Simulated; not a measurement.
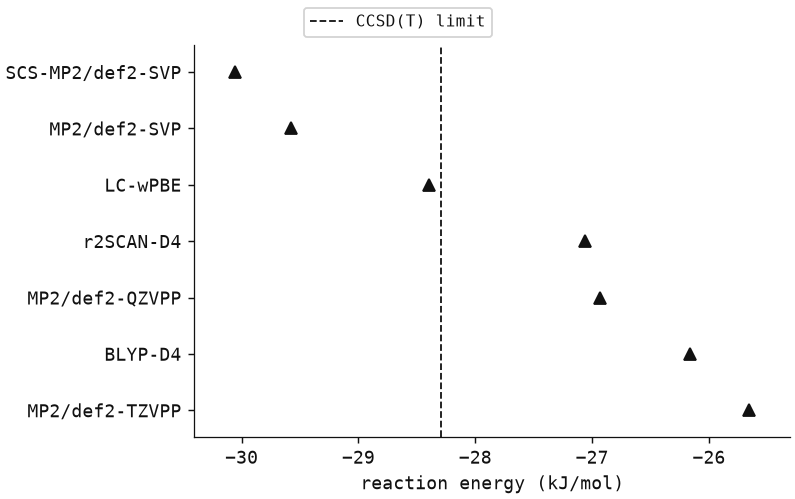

Electronic reaction energy of B₂SiNH₅O₂ (BO[Si]1(O)BN1) + BHSClF (FB(S)Cl) → BSiNH₃OCl (O[Si]1(Cl)BN1) + B₂H₃SOF (BOB(F)S) (SMILES in brackets) at several levels (functionals in def2-TZVPP unless a basis is named), isolated molecules at PBE0-D4 triple-zeta geometries, minima by their frequencies, no zero-point or thermal terms. The line is frozen-core CCSD(T) at the basis limit (MP2 extrapolated from triple and quadruple zeta, plus CCSD(T) less MP2 in a smaller set). No dispersion term is added to LC-wPBE. The distance of SCS-MP2/def2-SVP, MP2/def2-SVP, MP2/def2-QZVPP and MP2/def2-TZVPP to the limit includes basis error.

### What range do the values span, the line included?

From −30.1 kJ/mol (SCS-MP2/def2-SVP) to −25.7 kJ/mol (MP2/def2-TZVPP).

### Which level comes closest to the line (CCSD(T) limit), and which misses most?

Closest LC-wPBE (−28.4 kJ/mol), against −28.3 kJ/mol; farthest MP2/def2-TZVPP (−25.7 kJ/mol).

Note: one conformer of each flexible molecule.
